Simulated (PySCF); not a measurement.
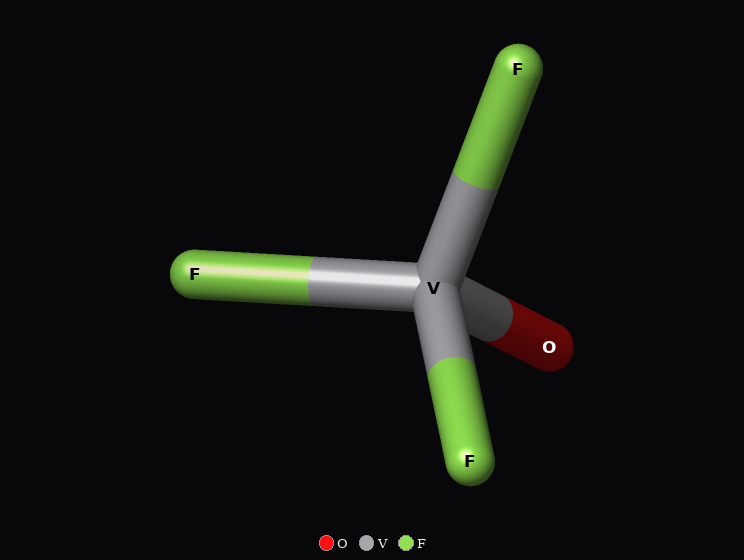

Charge 0, singlet. Computed geometry: PBE0-D3(BJ)/def2-SVP optimisation. No frequency run is at hand to confirm it as a minimum. Properties computed with PBE0-D3(BJ)/def2-SVP, gas phase (PySCF 2.14.0).

### Give the rotational constants at this level.

3.966, 3.961, 3.403 GHz.

Run time: the PBE0-D3(BJ)/def2-SVP geometry optimisation behind this needed 16 s of wall time on one thread of Arm Neoverse V2. Shared host.
